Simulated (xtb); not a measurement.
# CH5MoNO2 (SMILES [CH3][Mo]([NH2])(=[O])=[O]) at GFN0-xTB

Aim: the energy change on altering one bond length of CH5MoNO2 at GFN0-xTB, from 2 runs. 

Program for the calculation: xtb 6.7.1.

1 further run of the same task is left out (set aside as unsound or not needed).

## (1) Starting point

CH5MoNO2 has 10 atoms, charge 0, and is taken as a singlet. SMILES: `[CH3][Mo]([NH2])(=[O])=[O]`. Geometry: relaxed at PBE0-D4/def2-TZVP. This is one conformer, not always the lowest.

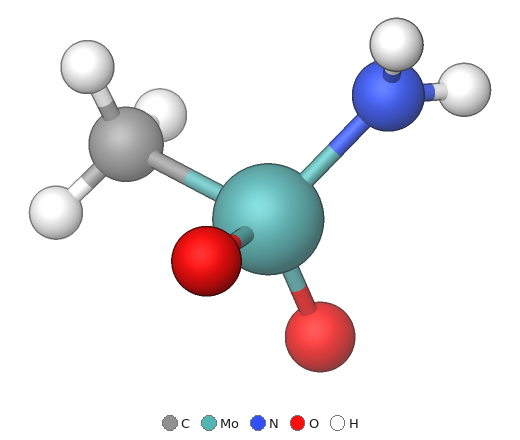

The structure, seen from a chosen angle (carbon grey, molybdenum teal, nitrogen blue, oxygen red, hydrogen white).

## (2) Energy and forces at GFN0-xTB

The input, coord:

```
$coord angs
    -1.5285000    -0.2439000     0.0090000  C
     0.3983000     0.3756000    -0.5794000  Mo
     1.6234000    -0.1958000     0.7879000  N
     0.6934000    -0.3778000    -2.0525000  O
     0.3239000     2.0498000    -0.7068000  O
    -1.7891000     0.2167000     0.9648000  H
    -1.5538000    -1.3318000     0.1053000  H
    -2.2536000     0.0658000    -0.7475000  H
     1.9747000     0.4164000     1.5109000  H
     2.1944000    -1.0260000     0.7114000  H
$end
```

Command:

```console
$ xtb coord --grad --gfn 0 -c 0 > xtb.out
```

Standard output:

```text
* xtb version 6.7.1
[...]
          :  # basis functions                  36          :
[...]
          :  # electrons                        32          :
[...]
 Zeroth order Hamiltonian       ...        0 min,  0.000 sec ( 12.255%)
[...]
         ::                     SUMMARY                     ::
         :::::::::::::::::::::::::::::::::::::::::::::::::::::
         :: total energy             -16.754152636535 Eh    ::
         :: gradient norm              0.053805838588 Eh/a0 ::
         :: HOMO-LUMO gap              4.475910728592 eV    ::
         ::.................................................::
         :: H0 energy                -16.665881610705 Eh    ::
         :: repulsion energy           0.147587216682 Eh    ::
         :: electrostat energy        -0.233111685661 Eh    ::
         :: -> Gsolv                   0.000000000000 Eh    ::
         ::    -> Gsasa                0.000000000000 Eh    ::
         ::    -> Gshift               0.000000000000 Eh    ::
         :: dispersion energy         -0.002746556851 Eh    ::
         :: short-range corr.         -0.000000000000 Eh    ::
         :: add. restraining           0.000000000000 Eh    ::
         :: total charge              -0.000000000000 e     ::
         :::::::::::::::::::::::::::::::::::::::::::::::::::::
[...]
        16        2.0000           -0.4273871             -11.6298 (HOMO)
        17                         -0.2629004              -7.1539 (LUMO)
[...]
     #   Z          covCN         q      C6AA      α(0)
     1   6 C        3.684    -0.461    34.816     8.545
     2  42 Mo       3.383     0.768   337.471    44.642
     3   7 N        2.575    -1.094    55.759    11.178
     4   8 O        0.804    -0.394    21.508     6.222
     5   8 O        0.804    -0.394    21.508     6.222
     6   1 H        0.925     0.216     1.021     1.580
     7   1 H        0.925     0.216     1.021     1.580
     8   1 H        0.925     0.221     1.000     1.564
     9   1 H        0.863     0.461     0.382     0.968
    10   1 H        0.863     0.461     0.382     0.968
[...]
     #   Z sym  total        # sym  WBO       # sym  WBO       # sym  WBO
 ---------------------------------------------------------------------------
     1   6 C    3.681 --     8 H    0.956     7 H    0.954     6 H    0.954
                             2 Mo   0.767
     2  42 Mo   5.022 --     4 O    1.592     5 O    1.592     3 N    0.921
                             1 C    0.767
     3   7 N    2.878 --     9 H    0.949    10 H    0.949     2 Mo   0.921
     4   8 O    1.705 --     2 Mo   1.592
     5   8 O    1.705 --     2 Mo   1.592
     6   1 H    0.984 --     1 C    0.954
     7   1 H    0.984 --     1 C    0.954
     8   1 H    0.986 --     1 C    0.956
     9   1 H    0.977 --     3 N    0.949
    10   1 H    0.977 --     3 N    0.949
 ---------------------------------------------------------------------------
[...]
          | TOTAL ENERGY              -16.754152636535 Eh   |
          | GRADIENT NORM               0.053805838588 Eh/α |
          | HOMO-LUMO GAP               4.475910728592 eV   |
           -------------------------------------------------
[...]
```

Standard error:

```text
normal termination of xtb
```

It took 0.025 s on 1 thread of Intel Xeon Platinum 8488C (Sapphire Rapids), shared host.

## (3) The distorted shape, same level

The input, .CHRG:

```
0
```

The input, .UHF:

```
0
```

The input, in.coord:

```
$coord angs
    -0.9484510    -0.4916470     0.6141680  C
     0.9783490     0.1278530     0.0257680  Mo
     2.2034490    -0.4435470     1.3930680  N
     1.2734490    -0.6255470    -1.4473320  O
     0.9039490     1.8020530    -0.1016320  O
    -1.2090510    -0.0310470     1.5699680  H
    -0.9737510    -1.5795470     0.7104680  H
    -2.2536000     0.0658000    -0.7475000  H
     2.5547490     0.1686530     2.1160680  H
     2.7744490    -1.2737470     1.3165680  H
$end
```

Command:

```console
$ xtb --gfn 0 --json --grad -- in.coord > run.log 2> xtb.err
```

Standard output (excerpt; [...] marks lines left out):

```text
* xtb version 6.7.1
[...]
          :  # basis functions                  36          :
[...]
          :  # electrons                        32          :
[...]
 Zeroth order Hamiltonian       ...        0 min,  0.000 sec ( 12.342%)
[...]
         ::                     SUMMARY                     ::
         :::::::::::::::::::::::::::::::::::::::::::::::::::::
         :: total energy             -16.650634295720 Eh    ::
         :: gradient norm              0.080076517926 Eh/a0 ::
         :: HOMO-LUMO gap              2.152521492430 eV    ::
         ::.................................................::
         :: H0 energy                -16.543254590266 Eh    ::
         :: repulsion energy           0.129016696655 Eh    ::
         :: electrostat energy        -0.233431013525 Eh    ::
         :: -> Gsolv                   0.000000000000 Eh    ::
         ::    -> Gsasa                0.000000000000 Eh    ::
         ::    -> Gshift               0.000000000000 Eh    ::
         :: dispersion energy         -0.002965388584 Eh    ::
         :: short-range corr.         -0.000000000000 Eh    ::
         :: add. restraining           0.000000000000 Eh    ::
         :: total charge               0.000000000000 e     ::
         :::::::::::::::::::::::::::::::::::::::::::::::::::::
[...]
        16        2.0000           -0.4276652             -11.6374 (HOMO)
        17                         -0.3485615              -9.4848 (LUMO)
[...]
          | TOTAL ENERGY              -16.650634295720 Eh   |
          | GRADIENT NORM               0.080076517926 Eh/α |
          | HOMO-LUMO GAP               2.152521492430 eV   |
           -------------------------------------------------
[...]
```

Standard error:

```text
normal termination of xtb
```

Wall time 0.025 s (1 thread of Intel Xeon Platinum 8488C (Sapphire Rapids), shared host).

## (4) Results

Level: GFN0-xTB.

| quantity | value |
| --- | --- |
| first shape: total energy | -16.75415 Eh |
| first shape: dipole moment | 6.92 D |
| first shape: HOMO energy | -11.63 eV |
| first shape: LUMO energy | -7.15 eV |
| first shape: HOMO–LUMO gap | 4.48 eV |
| first shape: dispersion energy | -7.21 kJ/mol |
| first shape: largest force on an atom | 1.584 eV/Å |
| first shape: mean polarisability (D4 model) | 83.5 bohr³ |
| distorted shape: total energy | -16.65063 Eh |
| distorted shape: dipole moment | 10.65 D |
| distorted shape: HOMO energy | -11.64 eV |
| distorted shape: LUMO energy | -9.48 eV |
| distorted shape: HOMO–LUMO gap | 2.15 eV |
| distorted shape: dispersion energy | -7.79 kJ/mol |
| distorted shape: largest force on an atom | 2.784 eV/Å |
| distorted shape: mean polarisability (D4 model) | 87.4 bohr³ |
| energy change with the C1–H8 bond stretched from 1.093 to 1.967 Å | 2.817 eV |

**Reading.** With the C1–H8 bond stretched from 1.093 to 1.967 Å the energy rises by 2.82 eV (65 kcal/mol). The first shape isn't relaxed at this level, so the change isn't measured from a minimum. The largest force (first shape) is 1.58 eV/Å: the shape isn't a stationary point for this species at this level.
